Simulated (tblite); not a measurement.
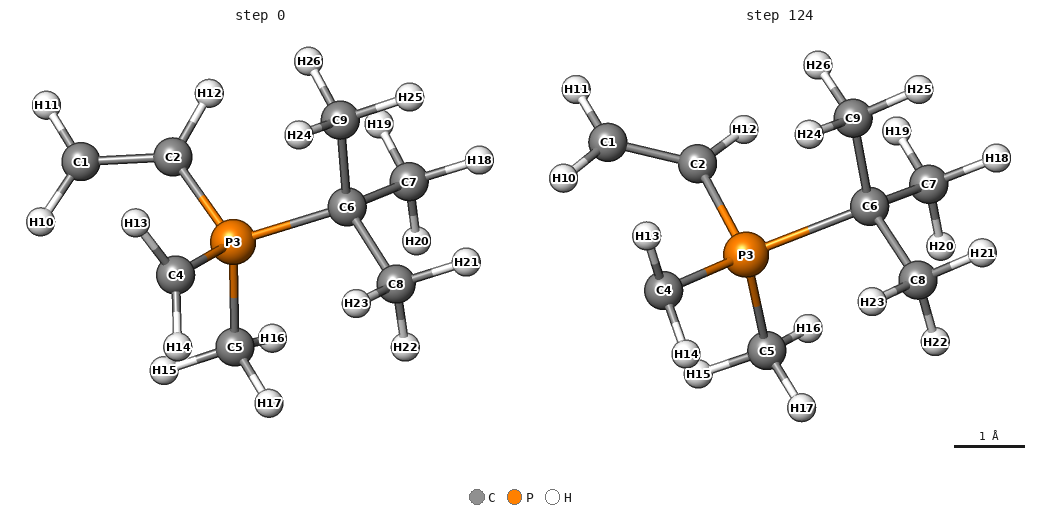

The structure of C8H17P before (left) and after (right) a relaxation, at one scale.

Style: ball-and-stick. Shown at a tilt.

The calculation used tblite, GFN2-xTB geometry optimisation, gas phase. 

What changed between the two?

After 124 geometry steps the energy has fallen by 33.2 kcal/mol. The largest move after the best rigid fit is that of H10, 0.98 Å. By element the largest moves are H 0.98 Å, C 0.53 Å, P 0.29 Å. Some distances before and after: P3–C6 1.805 → 1.929 Å, C2–P3 1.694 → 1.809 Å, P3–C5 1.752 → 1.828 Å, P3–C4 1.754 → 1.701 Å. Among the angles between lasting bonds that change: C4–P3–C6 103.3° → 129.1°, C2–P3–C6 114.3° → 101.3°, P3–C4–H14 121.7° → 110.7°. Among other motions, groups turn about C2–P3 by about 35°. Cost: 1.3 s on 1 thread of Arm Neoverse V1, with other jobs on the host.
